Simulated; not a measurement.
AlBO₃: single-point calculation

The run: single-point calculation of AlBO₃ (R-3, 10 atoms in the cell). Method and program: DFT, PBE, plane waves, PAW, no spin polarisation.

The structure was made by swapping elements on the sites of another compound; it need not be a known phase.

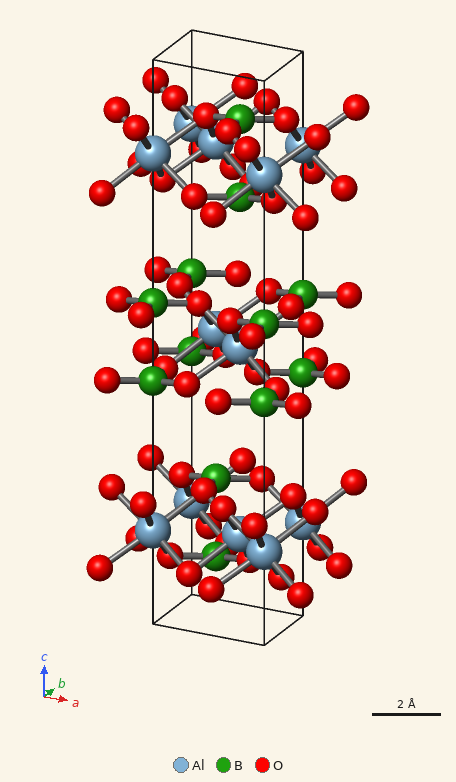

The structure (ball-and-stick view of the cell 3 times as large as that of the calculation, set on its symmetry axes, seen slightly off an axis; bonded neighbours outside the cell are drawn too). An atom can appear more than once, as a periodic image. Near neighbours in the periodic cell (some may lie outside the picture): Al has 6 O at 1.92 to 1.93 Å; B has 3 O at 1.40 Å; O has 2 Al at 1.92 to 1.93 Å and 1 B at 1.40 Å.

## Input
```yaml
crystal:
  lattice:
    - [2.2910920901, 1.322762635, 5.6462561404]
    - [-2.2910920901, 1.322762635, 5.6462561404]
    - [0.0, -2.64552527, 5.6462561404]
  atoms:
    - { symbol: Al, position: [0.1660589129, 0.1660589129, 0.1660589129] }
    - { symbol: Al, position: [0.8339410871, 0.8339410871, 0.8339410871] }
    - { symbol: B, position: [0.4308247179, 0.4308247179, 0.4308247179] }
    - { symbol: B, position: [0.5691752821, 0.5691752821, 0.5691752821] }
    - { symbol: O, position: [0.5627153043, 0.8698964259, 0.2580753917] }
    - { symbol: O, position: [0.2580753917, 0.5627153043, 0.8698964259] }
    - { symbol: O, position: [0.8698964259, 0.2580753917, 0.5627153043] }
    - { symbol: O, position: [0.4372846957, 0.1301035741, 0.7419246083] }
    - { symbol: O, position: [0.7419246083, 0.4372846957, 0.1301035741] }
    - { symbol: O, position: [0.1301035741, 0.7419246083, 0.4372846957] }
basis:
  ecutwfc: 420
kpoints:
  mp_grid: { grid: [6, 6, 6] }
hamiltonian:
  xc: pbe
scf:
  occupations: { method: gaussian, width: 0.02 }
  algorithm: direct_min
output:
  forces: true
  eigenvalues: true
  stress: true
```

Launch command:
```bash
dft run input.yaml --threads 1 --pin off --max-ram 2560MiB --backend cpu --events-out ev --progress --plain --runs-dir out
```

## Log
```
Engine: dft, aarch64-unknown-linux-gnu
Pseudopotentials: kind: paw
Pseudopotential: Al, paw, valence charge 3, recommended cutoff 420 eV (normal), Al.paw
Pseudopotential: B, paw, valence charge 3, recommended cutoff 420 eV (normal), B.paw
Pseudopotential: O, paw, valence charge 6, recommended cutoff 420 eV (normal), O.paw
Functional definition: PBE
  parameter kappa = 0.804
  parameter beta = 0.06672455060314922
  exchange = pbe_x(kappa = kappa, mu = beta*pi^2/3)
  correlation = pbe_c(beta = beta)
Crystal: 10 atoms, lattice volume = 102.668 Å³
Basis set: ecut = 420 eV, 2035 PW (Γ), exchange–correlation on 90×90×90 points (8 copies of the dense FFT grid, shifted against one another)
Bands: 34, of which v1, the nominal top of the filled ones, is band 24 counted from 1 (23 counted from 0)
Symmetry: 6 space group operations
Space group: R-3 (ITA 148), of the structure as read, at distance tolerance 4.7e-5 Å
k-points: 40 of 216
Non-local potential: Al, projectors of the file, l = 0: 2, l = 1: 2, l = 2: 1
Non-local potential: B, projectors of the file, l = 0: 2, l = 1: 2, l = 2: 1
Non-local potential: O, projectors of the file, l = 0: 2, l = 1: 2, l = 2: 1
PAW form: soft (Blöchl's): semilocal exchange-correlation on the pseudo side does not see the compensation charge
PAW one-centre angular grid: Al, 110 points (default); XC on 64 Gauss nodes
PAW one-centre angular grid: B, 110 points (default); XC on 64 Gauss nodes
PAW one-centre angular grid: O, 110 points (default); XC on 64 Gauss nodes
Initial density: superposition of atomic densities (neutral atoms: chi_scale 0, normalization atom), corrected by the library's trained network
Initial wavefunctions: pseudopotential atomic-orbital guess
Functional: x = pbe(κ = 0.804, μ = 0.2195149727645171), c = pbe(β = 0.06672455060314922)
SCF iter   1: F=—  HF=-4801.858423 eV  |F-HF|=—  |Δ(HF+E_count)|=         —  Δρ=4.09e-3  dr2=1.68e-2  ethr=1.77e-3  ⟨swp⟩=11.7  Hψ=7366  notcnv=0
preconditioner: auto → Resta (q_TF=auto, 2.404 Å⁻¹)  ε∞=3.2  [insulator: Δε(μ)=5.254 eV  Ē_g=17.026 eV  σ=0.020 eV  W_gap=1.00  n_scr=22 (ndim 8)  ℏωp=25.4 eV  f_vac=0.170  D(μ)=0.00/eV (n_scr^D=0)  ε∞_Penn≈3.2]
SCF iter   2: F=—  HF=-4801.860521 eV  |F-HF|=—  |Δ(HF+E_count)|=   2.10e-3  Δρ=2.45e-3  dr2=5.34e-3  ethr=3.50e-5  ⟨swp⟩=5.9  Hψ=4620  notcnv=0  defer=10
iter 3 solved again at ethr=2.59e-7 eV; its pass at ethr=1.11e-5 eV (dr2=1.24e-4 eV) is discarded
SCF iter   3: F=—  HF=-4801.858755 eV  |F-HF|=—  |Δ(HF+E_count)|=   1.77e-3  Δρ=4.47e-4  dr2=1.33e-4  ethr=2.59e-7  ⟨swp⟩=3.0  Hψ=6182  notcnv=0
SCF iter   4: F=—  HF=-4801.858712 eV  |F-HF|=—  |Δ(HF+E_count)|=   4.27e-5  Δρ=6.67e-5  dr2=8.39e-6  ethr=2.59e-7  ⟨swp⟩=3.0  Hψ=2451  notcnv=0
SCF iter   5: F=-4801.858709 eV  HF=-4801.858709 eV  |F-HF|=4.35e-9  |Δ(HF+E_count)|=   3.23e-6  Δρ=4.65e-6  dr2=6.56e-9  ethr=1.75e-8  ⟨swp⟩=2.0  Hψ=2323  notcnv=0
SCF 1 converged in 5 iterations: F = -4801.858709 eV  dr2 = 6.56e-9
  Residual-converged pass: ⟨swp⟩=4.1  Hψ=3981  notcnv=0  max |occ|·‖R‖ = 6.3e-6 eV (tolerance 6.7e-6 eV)  dr2=6.14e-9  dr2_onsite=8.06e-10  max |Δocc| = 0.0e0
  greatest PAW one-centre occupation: 0.860 electrons in one spin orbital (limit 2), on the O atom at site 9 (counted from 0), in its partial waves of l = 0
SCF converged after 5 iterations
Stability not checked: this state was not tested for a lower state beside it, because a direct minimisation reached the state, and no test of it is asked (direct_minimisation; see scf.lower_state_search)
Free energy (F): -4801.858709 eV
Harris-Foulkes:  -4801.858709 eV  (|F-HF|=4.35e-9)
Internal energy: -4801.858709 eV  (E = F + TS)
E sigma→0 (E₀):  -4801.858709 eV
Fermi energy:    5.962401 eV
--- Per-component energies (eV) ---
  E_band       = -161.941848
  E_kinetic    = 1215.708901
  E_local      = -3159.704846  (includes V_loc(G=0)·N_el)
  E_nonlocal   = 329.810717
  E_hartree    = 1193.594128
  E_xc         = -589.500026
  E_vxc        = -703.326938  (∫ρ·V_xc dr)
  E_paw        = -2044.349907  (= ΣΔE_a)
  E_vpaw       = -231.636555  (= ΣTr[D̂ρ^β])
  E_aug_tail   = 0.015066  (compensation charges beyond the density's cutoff)
  E_ewald      = -1747.432742
  E_smearing   = -0.000000  (= −TS)
  E_closure    = -0.000000  (closes the sum)
  Σ components = -4801.858709   (vs F -4801.858709, Δ=0.00e0)
--- Forces (eV/Å), atoms counted from 1 ---
  atom   1  Al     0.00000000    -0.00000000    -0.00203863
  atom   2  Al    -0.00000000     0.00000000     0.00203863
  atom   3  B      0.00000000    -0.00000000    -0.00069725
  atom   4  B     -0.00000000     0.00000000     0.00069725
  atom   5  O     -0.00006308    -0.00036782     0.00050950
  atom   6  O      0.00035008     0.00012928     0.00050950
  atom   7  O     -0.00028700     0.00023854     0.00050950
  atom   8  O      0.00006308     0.00036782    -0.00050950
  atom   9  O     -0.00035008    -0.00012928    -0.00050950
  atom  10  O      0.00028700    -0.00023854    -0.00050950
  max |Σ_I F_I| component: 2.33e-18 eV/Å
--- Stress (GPa, compression-positive) ---
       -0.002952       0.000001       0.000000
       -0.000001      -0.002952       0.000000
        0.000000       0.000000       0.033297
  P = ⅓ Tr σ = 0.0091 GPa (0.091 kbar)
--- Band table (eV; the first three rows and the last of 40) ---
  k-point 0: bands = ["-16.4026", "-14.8112", "-13.8520", "-13.8520", "-13.5062", "-13.5062", "-4.3150", "-2.7731", "-2.7731", "-2.4436", "-1.9602", "-1.4697", "-1.4697", "-0.3228", "1.0857", "1.0857", "1.2910", "2.0176", "2.4000", "2.4000", "3.0192", "3.0192", "3.3066", "3.3066", "8.6181", "10.3552", "11.7049", "13.8262", "14.3097", "14.3505", "14.3505", "15.7019", "16.9922", "16.9922"]
  k-point 1: bands = ["-16.2823", "-14.7422", "-14.0429", "-13.9266", "-13.5257", "-13.5236", "-4.1489", "-3.0063", "-2.9539", "-1.9491", "-1.9063", "-1.5366", "-1.2093", "0.1445", "0.7630", "0.8895", "1.6979", "1.7368", "2.3243", "2.3407", "2.7987", "2.9986", "3.0490", "3.2604", "8.8931", "10.6749", "11.3370", "13.9985", "14.0590", "14.4405", "14.9241", "15.7967", "16.3606", "16.7724"]
  k-point 2: bands = ["-15.9639", "-14.5763", "-14.4854", "-14.0449", "-13.6267", "-13.5732", "-3.9228", "-3.0349", "-2.8765", "-1.7715", "-1.6975", "-1.0527", "-1.0265", "0.2624", "0.5223", "0.9575", "0.9652", "1.9255", "2.1891", "2.2895", "2.4151", "2.9234", "3.0305", "3.2165", "9.3566", "10.7017", "11.5970", "13.4567", "14.0544", "14.4860", "15.3209", "15.6537", "15.8559", "16.4376"]
  k-point 39: bands = ["-16.3793", "-14.8500", "-13.8557", "-13.8557", "-13.5026", "-13.5026", "-4.3123", "-2.7594", "-2.7594", "-2.4146", "-1.6138", "-1.4612", "-1.4612", "-0.3378", "1.0712", "1.0712", "1.3134", "1.3401", "2.3964", "2.3964", "3.0103", "3.0103", "3.2731", "3.2731", "8.6770", "11.2067", "11.5428", "13.3058", "14.4710", "14.4710", "15.6480", "15.6998", "15.9991", "17.0331"]
```

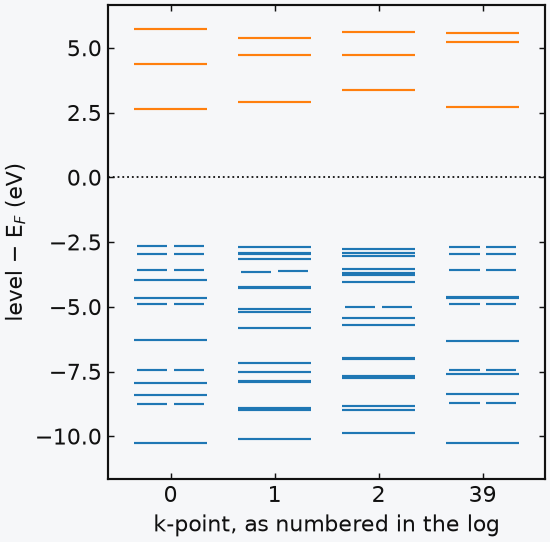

Kohn–Sham levels near the Fermi level (dotted) at the few k-points that the log prints; levels within 0.02 eV of each other stand side by side. Among these points the highest filled and lowest empty levels are 5.31 eV apart, which is the gap on the mesh.

## Key numbers

```tsv
quantity	value
outcome	converged
space group (tolerance 0.01 Å)	R-3 (148)
electrons treated	48
free energy	−4801.8587 eV
Fermi energy	5.962 eV
gap on the k-point mesh	5.31 eV
pressure	0.01 GPa
largest force (length of the vector)	0.002 eV/Å
hardware	1 thread of Arm Neoverse V2, 24 GiB of memory available, shared host
wall time	21 s
peak memory	0.57 GiB
```

## Remarks

Settings chosen away from the usual ones: scf.algorithm set to direct_min.
